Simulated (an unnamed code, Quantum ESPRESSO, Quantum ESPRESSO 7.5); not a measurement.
# Band edges of F-CC-F chair, 1 layer under strain

Wanted: deformation of the bands of F-CC-F chair, 1 layer, driven from Python.

Method: plane-wave DFT, PBE, GBRV ultrasoft pseudopotentials (geometry by the unnamed code with PAW datasets; geometry under PBE), in Quantum ESPRESSO 7.5.

## Step 1: Starting point

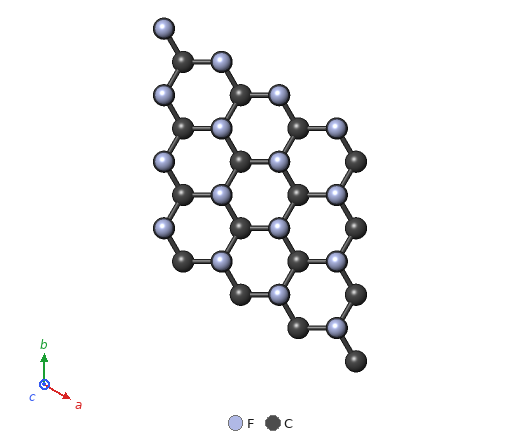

The starting structure, seen from above (fluorine light blue, carbon dark grey). 4×4×1 cells are drawn.

The cell holds 4 atoms: 2 F and 2 C. Cell: a = 2.508 Å, b = 2.508 Å, c = 18.167 Å, α = 90.0°, β = 90.0°, γ = 120.0°. Vacuum lies along c.

This sheet is a model structure: its symmetry is held, and its stability is not tested here.

## Step 2: Geometry from the unnamed code

The geometry comes first, from a plane-wave PAW code, so that the later runs on this slab share one structure.

The input, input.yaml:

```yaml
crystal:
  lattice:
    - [2.508, 0.0, 0.0]
    - [-1.254, 2.1719917127, 0.0]
    - [0.0, 0.0, 18.1666666667]
  atoms:
    - { symbol: F, position: [0.6666666667, 0.3333333333, 0.4128440367] }
    - { symbol: C, position: [0.6666666667, 0.3333333333, 0.4860550459] }
    - { symbol: C, position: [0.3333333333, 0.6666666667, 0.5139449541] }
    - { symbol: F, position: [0.3333333333, 0.6666666667, 0.5871559633] }
kpoints:
  mp_grid: { grid: [12, 12, 1] }
hamiltonian:
  xc: pbe
scf:
  occupations: { method: fermi_dirac, width: 0.05 }
  convergence: { dr2_threshold: 1.0e-08 }
efield:
  axis: 3
  dipole_correction: true
  ramp_position: 0.97
  ramp_width: 0.04
relax:
  f_tol: 0.01
  cell: { fix: [c, alpha, beta] }
output:
  write_potential: true
  write_density: true
  volumetric_format: npy
```

On the command line:

```
$ dft run input.yaml --threads 2 --pin off --max-ram 4096MiB --backend cpu --events-out ev --progress --plain --runs-dir out
```

Numbers of over 12 decimals in the logs are rounded to 6 here.

The program printed:

```text
Warning: relax.cell: scf.convergence.dr2_threshold = 1e-8 eV is looser than the 4e-10 eV advised for a relaxation that steers and ends on the stress (1e-10 eV for each atom of the cell: 4). What an SCF threshold leaves in a stress goes as its square root, and in the free energy as the threshold itself, and one threshold admits the most on a small cell: [figures from the program's tests cut] Set scf.convergence.dr2_threshold to 4e-10 eV or tighter. The threshold is an SCF's pass mark: one that does not reach it within its budget of iterations ends unconverged, or closes short of it on a stop that the run arms, and scf.convergence.dr2_threshold's page says what that costs each kind of run
Engine: dft, aarch64-unknown-linux-gnu
Pseudopotentials: kind: paw
Pseudopotential: F, paw, valence charge 7, recommended cutoff 420 eV (normal), F.paw
Pseudopotential: C, paw, valence charge 4, recommended cutoff 420 eV (normal), C.paw
Functional definition: PBE
  parameter kappa = 0.804
  parameter beta = 0.066725
  exchange = pbe_x(kappa = kappa, mu = beta*pi^2/3)
  correlation = pbe_c(beta = beta)
Crystal: 4 atoms, lattice volume = 98.960 Å³
Basis set: ecut = 420 eV, 1939 PW (Γ), exchange–correlation on 36×36×250 points (8 copies of the dense FFT grid, shifted against one another)
Bands: 15, of which v1, the nominal top of the filled ones, is band 11 counted from 1 (10 counted from 0)
Symmetry: 6 space group operations
k-points: 19 of 144 (time reversal used)
Non-local potential: F, projectors of the file, l = 0: 2, l = 1: 2, l = 2: 1
Non-local potential: C, projectors of the file, l = 0: 2, l = 1: 2, l = 2: 1
PAW form: soft (Blöchl's): semilocal exchange-correlation on the pseudo side does not see the compensation charge
PAW one-centre angular grid: F, 110 points (default); XC on 64 Gauss nodes
PAW one-centre angular grid: C, 110 points (default); XC on 64 Gauss nodes
Initial density: superposition of atomic densities (neutral atoms: chi_scale 0, normalization atom), corrected by the library's trained network
Initial wavefunctions: pseudopotential atomic-orbital guess
Functional: x = pbe(κ = 0.804, μ = 0.219515), c = pbe(β = 0.066725)
SCF iter   1: F=—  HF=-2116.093208 eV  |F-HF|=—  |Δ(HF+E_count)|=         —  Δρ=5.42e-3  dr2=1.31e-2  ethr=1.77e-3  p=-0.000 e·Å  D=-9.46e-5 V/Å  ΔV_dip=0.00 eV  dr2_dipole=4.33e-8  V_vac-E_F(+/−)=5.18/5.18 eV  ⟨swp⟩=7.2  Hψ=1868  notcnv=0
efield: sawtooth ramp at fractional position 0.9700 (set: `efield.ramp_position`, or a place that a band, a saddle search or an elastic batch's reference lends), width 0.0400; the density the first Hamiltonian is built on has a dipole p = -0.000 e·Å; the dipole correction subtracts the counter field D = -9.46e-5 V/Å, which shifts the + side's vacuum level by +0.00 eV against the − side's; the planar-averaged density in the ramp window peaks in size at 1.2e-5 e/Å³
preconditioner: auto → none  [insulator: Δε(μ)=3.285 eV  Ē_g=19.295 eV  σ=0.050 eV  W_gap=1.00  n_scr=12 (ndim 8)  ℏωp=17.5 eV  f_vac=0.685  D(μ)=0.00/eV (n_scr^D=0)  ε∞_Penn≈1.8]
SCF iter   2: F=—  HF=-2116.093398 eV  |F-HF|=—  |Δ(HF+E_count)|=   1.90e-4  Δρ=2.80e-3  dr2=4.02e-3  ethr=5.94e-5  p=0.000 e·Å  D=1.04e-4 V/Å  ΔV_dip=-0.00 eV  dr2_dipole=4.54e-8  V_vac-E_F(+/−)=5.39/5.39 eV  ⟨swp⟩=2.6  Hψ=736  notcnv=0
SCF iter   3: F=—  HF=-2116.093349 eV  |F-HF|=—  |Δ(HF+E_count)|=   4.91e-5  Δρ=1.22e-3  dr2=1.00e-3  ethr=1.83e-5  p=-0.000 e·Å  D=-9.06e-5 V/Å  ΔV_dip=0.00 eV  dr2_dipole=5.23e-8  V_vac-E_F(+/−)=5.39/5.39 eV  ⟨swp⟩=2.8  Hψ=562  notcnv=0
SCF iter   4: F=—  HF=-2116.093711 eV  |F-HF|=—  |Δ(HF+E_count)|=   3.62e-4  Δρ=1.05e-4  dr2=9.42e-6  ethr=4.55e-6  p=0.000 e·Å  D=1.08e-4 V/Å  ΔV_dip=-0.00 eV  dr2_dipole=6.69e-8  V_vac-E_F(+/−)=5.47/5.47 eV  ⟨swp⟩=3.2  Hψ=564  notcnv=0
SCF iter   5: F=—  HF=-2116.093721 eV  |F-HF|=—  |Δ(HF+E_count)|=   9.57e-6  Δρ=6.19e-5  dr2=4.77e-6  ethr=4.28e-8  p=-0.000 e·Å  D=-2.95e-4 V/Å  ΔV_dip=0.01 eV  dr2_dipole=5.87e-7  V_vac-E_F(+/−)=5.49/5.48 eV  ⟨swp⟩=3.2  Hψ=755  notcnv=0
SCF iter   6: F=—  HF=-2116.093723 eV  |F-HF|=—  |Δ(HF+E_count)|=   2.65e-6  Δρ=3.48e-5  dr2=1.46e-6  ethr=2.17e-8  p=0.000 e·Å  D=1.92e-4 V/Å  ΔV_dip=-0.00 eV  dr2_dipole=1.93e-7  V_vac-E_F(+/−)=5.48/5.49 eV  ⟨swp⟩=2.4  Hψ=509  notcnv=0
SCF iter   7: F=—  HF=-2116.093723 eV  |F-HF|=—  |Δ(HF+E_count)|=   1.40e-7  Δρ=1.45e-5  dr2=1.33e-7  ethr=6.62e-9  p=0.000 e·Å  D=1.47e-5 V/Å  ΔV_dip=-0.00 eV  dr2_dipole=9.67e-11  V_vac-E_F(+/−)=5.49/5.49 eV  ⟨swp⟩=2.2  Hψ=402  notcnv=0
SCF iter   8: F=-2116.093723 eV  HF=-2116.093723 eV  |F-HF|=3.06e-9  |Δ(HF+E_count)|=   4.04e-8  Δρ=2.86e-6  dr2=6.21e-9  ethr=4.55e-11  p=0.000 e·Å  D=7.22e-6 V/Å  ΔV_dip=-0.00 eV  dr2_dipole=3.90e-11  V_vac-E_F(+/−)=5.49/5.49 eV  ⟨swp⟩=8.3  Hψ=2219  notcnv=0
SCF 1 converged in 8 iterations: F = -2116.093723 eV  dr2 = 6.21e-9
  greatest PAW one-centre occupation: 0.935 electrons in one spin orbital (limit 2), on the F atom at site 3 (counted from 0), in its partial waves of l = 0
relax step   1: F+E_penalty+E_count = -2116.09372305 eV  Δ(F+E_penalty+E_count) = +0.000e0 eV  max|allowed force component| = 1.786e0 eV/Å  Δτ_max = 0.0000 Å  P = +7.171 GPa  Ω = 98.960 Å³  fix = [c, alpha, beta]  reactions: c +8.321 GPa  (8 SCF iters, accepted)
Crystal: 4 atoms, lattice volume = 103.699 Å³
Basis set: ecut = 420 eV, 2071 PW (Γ), exchange–correlation on 36×36×250 points (8 copies of the dense FFT grid, shifted against one another)
Initial density: handed on by an earlier stage of this run
Initial wavefunctions: those handed on with the density
iter 1 solved again at ethr=1.97e-4 eV; its pass at ethr=3.10e-3 eV (dr2=4.34e-2 eV) is discarded
SCF iter   1: F=—  HF=-2116.271167 eV  |F-HF|=—  |Δ(HF+E_count)|=         —  Δρ=7.50e-3  dr2=4.50e-2  ethr=1.97e-4  p=0.000 e·Å  D=8.36e-6 V/Å  ΔV_dip=-0.00 eV  dr2_dipole=1.29e-10  V_vac-E_F(+/−)=5.46/5.46 eV  ⟨swp⟩=1.9  Hψ=2211  notcnv=0
efield: sawtooth ramp at fractional position 0.9700 (set: `efield.ramp_position`, or a place that a band, a saddle search or an elastic batch's reference lends), width 0.0400; the density the first Hamiltonian is built on has a dipole p = 0.000 e·Å; the dipole correction subtracts the counter field D = 8.36e-6 V/Å, which shifts the + side's vacuum level by -0.00 eV against the − side's; the planar-averaged density in the ramp window peaks in size at 1.0e-5 e/Å³
[...]
relax step   8: F+E_penalty+E_count = -2116.31232747 eV  Δ(F+E_penalty+E_count) = +3.231e-4 eV  max|allowed force component| = 1.465e-3 eV/Å  Δτ_max = 0.0002 Å  P = +0.041 GPa  Ω = 106.734 Å³  energy of the carried Pulay correction = -2.075e-3 eV  fix = [c, alpha, beta]  reactions: c +0.004 GPa  (6 SCF iters, accepted)
[...]
relax step   9: F+E_penalty+E_count = -2116.31210510 eV  Δ(F+E_penalty+E_count) = +2.224e-4 eV  max|allowed force component| = 5.190e-4 eV/Å  Δτ_max = 0.0000 Å  P = -0.000 GPa  Ω = 106.825 Å³  energy of the carried Pulay correction = -2.313e-3 eV  fix = [c, alpha, beta]  reactions: c +0.005 GPa  (6 SCF iters, accepted)
iter 1 solved again at ethr=7.64e-7 eV; its pass at ethr=3.10e-3 eV (dr2=1.68e-4 eV) is discarded
SCF iter   1: F=—  HF=-2116.314426 eV  |F-HF|=—  |Δ(HF+E_count)|=         —  Δρ=8.17e-5  dr2=9.34e-7  ethr=7.64e-7  p=0.000 e·Å  D=2.47e-5 V/Å  ΔV_dip=-0.00 eV  dr2_dipole=3.34e-10  V_vac-E_F(+/−)=6.08/6.08 eV  ⟨swp⟩=3.6  Hψ=2615  notcnv=0
efield: sawtooth ramp at fractional position 0.9700 (set: `efield.ramp_position`, or a place that a band, a saddle search or an elastic batch's reference lends), width 0.0400; the density the first Hamiltonian is built on has a dipole p = 0.000 e·Å; the dipole correction subtracts the counter field D = 2.47e-5 V/Å, which shifts the + side's vacuum level by -0.00 eV against the − side's; the planar-averaged density in the ramp window peaks in size at 1.9e-5 e/Å³
preconditioner: auto → none  [insulator: Δε(μ)=3.209 eV  Ē_g=18.307 eV  σ=0.050 eV  W_gap=1.00  n_scr=12 (ndim 8)  ℏωp=16.9 eV  f_vac=0.687  D(μ)=0.00/eV (n_scr^D=0)  ε∞_Penn≈1.8]
SCF iter   2: F=—  HF=-2116.314545 eV  |F-HF|=—  |Δ(HF+E_count)|=   1.19e-4  Δρ=3.58e-5  dr2=1.98e-7  ethr=4.24e-9  p=0.000 e·Å  D=7.88e-6 V/Å  ΔV_dip=-0.00 eV  dr2_dipole=6.77e-10  V_vac-E_F(+/−)=6.08/6.08 eV  ⟨swp⟩=3.1  Hψ=624  notcnv=0
SCF iter   3: F=—  HF=-2116.314590 eV  |F-HF|=—  |Δ(HF+E_count)|=   4.56e-5  Δρ=1.36e-5  dr2=8.63e-8  ethr=9.00e-10  p=0.000 e·Å  D=4.70e-5 V/Å  ΔV_dip=-0.00 eV  dr2_dipole=5.92e-9  V_vac-E_F(+/−)=6.08/6.08 eV  ⟨swp⟩=2.4  Hψ=502  notcnv=0
SCF iter   4: F=—  HF=-2116.314598 eV  |F-HF|=—  |Δ(HF+E_count)|=   7.74e-6  Δρ=5.48e-6  dr2=4.16e-8  ethr=3.92e-10  p=-0.000 e·Å  D=-1.32e-5 V/Å  ΔV_dip=0.00 eV  dr2_dipole=6.61e-9  V_vac-E_F(+/−)=6.08/6.08 eV  ⟨swp⟩=2.8  Hψ=576  notcnv=0
iter 5 met the thresholds in force, and the SCF goes on: an eigenvalue changes by 5.07 meV, over its tolerance of 3.16 meV (output.eigenvalues, Limitations)
SCF iter   5: F=-2116.314599 eV  HF=-2116.314599 eV  |F-HF|=3.78e-7  |Δ(HF+E_count)|=   1.01e-6  Δρ=1.72e-6  dr2=2.13e-9  ethr=4.55e-11  p=0.000 e·Å  D=1.83e-5 V/Å  ΔV_dip=-0.00 eV  dr2_dipole=2.09e-12  V_vac-E_F(+/−)=6.08/6.08 eV  ⟨swp⟩=10.9  Hψ=2321  notcnv=0
iter 6 met the thresholds in force, and the SCF goes on: an eigenvalue changes by 5.18 meV, over its tolerance of 3.16 meV (output.eigenvalues, Limitations)
SCF iter   6: F=-2116.314599 eV  HF=-2116.314599 eV  |F-HF|=1.21e-7  |Δ(HF+E_count)|=   2.58e-7  Δρ=5.63e-7  dr2=1.04e-10  ethr=9.70e-12  p=0.000 e·Å  D=1.76e-5 V/Å  ΔV_dip=-0.00 eV  dr2_dipole=1.88e-13  V_vac-E_F(+/−)=6.08/6.08 eV  ⟨swp⟩=7.8  Hψ=1950  notcnv=0
Mixer restart at iter 6: flushing history
SCF iter   7: F=-2116.314599 eV  HF=-2116.314599 eV  |F-HF|=1.72e-10  |Δ(HF+E_count)|=   1.21e-7  Δρ=4.33e-7  dr2=1.92e-10  ethr=1.00e-12  p=0.000 e·Å  D=1.84e-5 V/Å  ΔV_dip=-0.00 eV  dr2_dipole=2.59e-12  V_vac-E_F(+/−)=6.08/6.08 eV  ⟨swp⟩=6.9  Hψ=1901  notcnv=0
SCF 10 converged in 7 iterations: F = -2116.314599 eV  dr2 = 1.92e-10
relax step  10: F+E_penalty+E_count = -2116.31459935 eV  Δ(F+E_penalty+E_count) = -2.494e-3 eV  max|allowed force component| = 9.998e-4 eV/Å  Δτ_max = 0.0000 Å  P = +0.013 GPa  Ω = 106.825 Å³  fix = [c, alpha, beta]  reactions: c -0.003 GPa  stress off target by 2.08e-2 GPa on what of the cell is left free  SCF on the basis re-selected at this cell (its energy is not comparable with the rows above)  (7 SCF iters)
basis re-selected at this cell: Δ(F+E_penalty+E_count) = -2.494e-3 eV, ΔP = +0.013 GPa vs the last step (what re-selecting the basis moved, of the pressure what is left beyond the Pulay correction that the steps carried, after the strain that the cell walked since its last selection, with what the two solves' SCF thresholds leave and, on support functions, any second-order correction that the steps lacked; it is no m [...]
WARN: The output density's exchange-correlation potential varies sharply where the density is thin. Do not read a vacuum level from v_tot or v_xc, or from such a field of the output density. On a cell that repeats whose density bears no net charge and no dipole along the vacuum's axis use v_es (v_loc + v_h of the components); under efield.dipole_correction with no amplitude use v_es + v_field, which holds any externa [...]
SCF converged after 7 iterations
an eigenvalue changed by more than its tolerance at an iteration that met the thresholds in force, so the SCF went on 2 times, its first undamped step at iteration 6: the last check found none over its tolerance
Free energy (F): -2116.314599 eV
Harris-Foulkes:  -2116.314599 eV  (|F-HF|=1.72e-10)
Internal energy: -2116.314599 eV  (E = F + TS)
E sigma→0 (E₀):  -2116.314599 eV
Fermi energy:    -2.097249 eV
Dipole field:    D = 0.000015 V/Å  (p = 0.000009 e·Å, saw-weighted, corrected)
Work function:   Φ+ = 6.0785 eV   Φ− = 6.0794 eV
Levels:          The Fermi level and band energies are counted from a zero that moves with the ramp; work functions are not
--- Per-component energies (eV) ---
  E_band       = -294.372312
  E_kinetic    = 591.003799
  E_local      = -13670.565341  (includes V_loc(G=0)·N_el)
  E_nonlocal   = 199.442923
  E_hartree    = 6525.846204
  E_xc         = -253.951047
  E_vxc        = -321.507834  (∫ρ·V_xc dr)
  E_paw        = -598.678938  (= ΣΔE_a)
  E_vpaw       = -144.442587  (= ΣTr[D̂ρ^β])
  E_aug_tail   = 0.004139  (compensation charges beyond the density's cutoff)
  E_efield     = 0.000000  (sawtooth field / dipole correction)
  E_vefield    = -0.000062  (∫n·V_field dr)
  E_ewald      = 5090.583662
  E_smearing   = -0.000000  (= −TS)
  E_closure    = -0.000000  (closes the sum)
  Σ components = -2116.314599   (vs F -2116.314599, Δ=0.00e0)
--- Forces (eV/Å), atoms counted from 1 ---
  atom   1  F      0.00000000    -0.00000000    -0.00032044
  atom   2  C      0.00000000     0.00000000    -0.00079670
  atom   3  C      0.00000000    -0.00000000     0.00099969
  atom   4  F      0.00000000     0.00000000     0.00011691
  max |Σ_I F_I| component: 5.33e-7 eV/Å
--- Stress (GPa, compression-positive) ---
        0.020811       0.000000       0.000000
        0.000000       0.020811       0.000000
       -0.000000       0.000000      -0.002504
  P = ⅓ Tr σ = 0.0130 GPa (0.130 kbar)
--- Band table (eV; the first three rows and the last of 19) ---
  k-point 0: bands = [... 7 lower, -6.8362, -6.8362, -3.7214, -3.7214, -0.5128, 3.6404, 3.6456, 3.6456]
  k-point 1: bands = [... 7 lower, -6.9559, -6.8613, -4.1828, -3.8860, -0.1441, 3.6637, 3.8741, 4.0995]
  k-point 2: bands = [... 7 lower, -7.2723, -6.9379, -5.1521, -4.2477, 0.5437, 3.7860, 4.4431, 4.8318]
  k-point 18: bands = [... 7 lower, -8.7419, -7.3747, -7.3747, -6.6968, 5.2241, 5.2242, 7.2425, 8.6807]
--- Relaxed structure (8 steps of the walk, 8 accepted, 2 SCFs on fresh bases) ---
  F+E_penalty+E_count = -2116.31459935 eV   max|allowed force component| = 9.998e-4 eV/Å   (the final SCF, on the basis selected at the relaxed cell)
  cell:  # Å, volume = 106.8249 Å³
    - [2.605753, 3.6175886912174076e-18, 0]
    - [-1.302877, 2.256648, 0]
    - [0, 0, 18.1666666667]
  atoms:
    - { symbol: F, position: [0.666667, 0.333333, 0.410927] }
    - { symbol: C, position: [0.666667, 0.333333, 0.486444] }
    - { symbol: C, position: [0.333333, 0.666667, 0.513556] }
    - { symbol: F, position: [0.333333, 0.666667, 0.589073] }
```

The job ended after 16 s (2 threads of Arm Neoverse V2, shared host; peak memory 0.36 GiB).

Step by step:

```csv
step,energy less that of the first step (eV),largest force component (eV/Å),pressure (GPa),volume (Å³)
1,0.0000,1.7862,7.17,98.96
2,-0.1642,0.8490,2.61,103.70
3,-0.1895,0.1516,0.06,105.58
4,-0.1892,0.0234,-0.05,106.05
5,-0.1897,0.0359,-0.01,105.87
6,-0.1896,0.0005,-0.02,105.92
7*,-0.2189,0.0071,0.43,105.92
8,-0.2186,0.0015,0.04,106.73
9,-0.2184,0.0005,0.00,106.82
10*,-0.2209,0.0010,0.01,106.82
```

Relaxation steps marked * repeat the geometry before them on a plane-wave basis chosen anew for their cell, so energy and pressure can jump there.

Forces are held to the 6 operations that the run works with; a distortion that breaks them can't arise in this run.

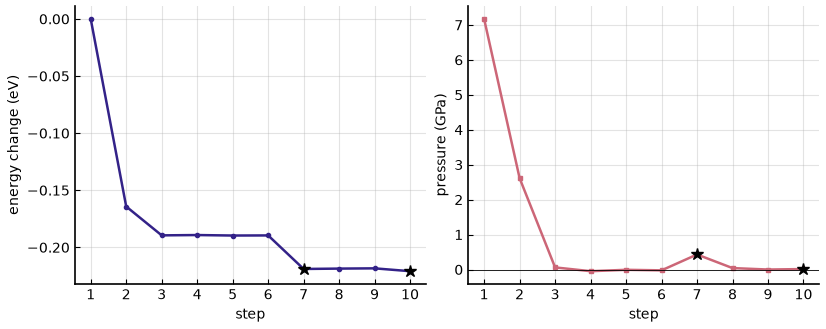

Energy and pressure along the relaxation. Stars mark steps on a basis chosen anew.

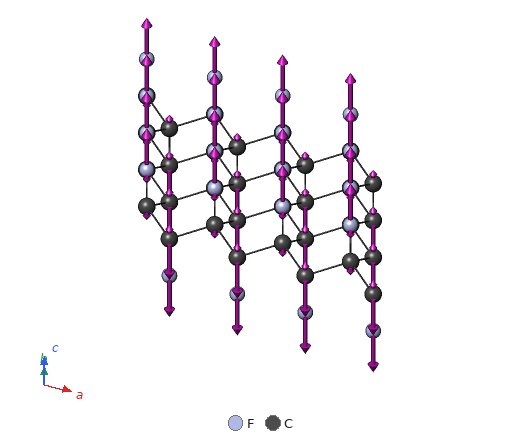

Displacements in the relaxation, exaggerated, measured against the changing cell; the longest in the cell stands for 0.03 Å. 4×4×1 cells are drawn.

```csv
cell as run,before,after,change
a (Å),2.508,2.606,+3.9 %
b (Å),2.508,2.606,+3.9 %
```

The atoms that moved most (Å, along periodic axes as changes of fractional coordinates times the final cell, across vacuum about the mean position):

```csv
atom,dx,dy,dz,length
F4,0.000,0.000,0.035,0.035
F1,0.000,0.000,-0.035,0.035
C3,0.000,0.000,-0.007,0.007
C2,0.000,0.000,0.007,0.007
```

Final coordinates:

```xyz
4
Lattice="2.6058 0.0000 0.0000 -1.3029 2.2566 0.0000 0.0000 0.0000 18.1667" Properties=species:S:1:pos:R:3
F     1.3029    0.7522    7.4652
C     1.3029    0.7522    8.8371
C     0.0000    1.5044    9.3296
F     0.0000    1.5044   10.7015
```

This step gave:

* free energy: -2116.3146 eV
* Fermi energy: -2.097 eV
* gap by band count: 3.209 eV
* symmetry operations: 6
* dipole along the normal: 9.09e-6 e·Å
* vacuum level at the upper face over a Fermi level inside the gap: 6.079 eV
* vacuum level at the lower face over a Fermi level inside the gap: 6.079 eV

(Part 1 of 2 ends here.)

[Logs are printed without paths, hosts, clocks, repeated set-up lines and the standing remarks that a program may print on its own settings, such as how far it seeks lower states.]

[Hosts, paths, dates, database ids (printed as entryN), source tags and the programs' standing remarks are cut or masked in the printed files.]

[Maps of the electrostatic potential energy from the unnamed code leave out the sawtooth potential of an applied field or a dipole correction, so their vacuum need not be flat; planar profiles and work functions include it.]
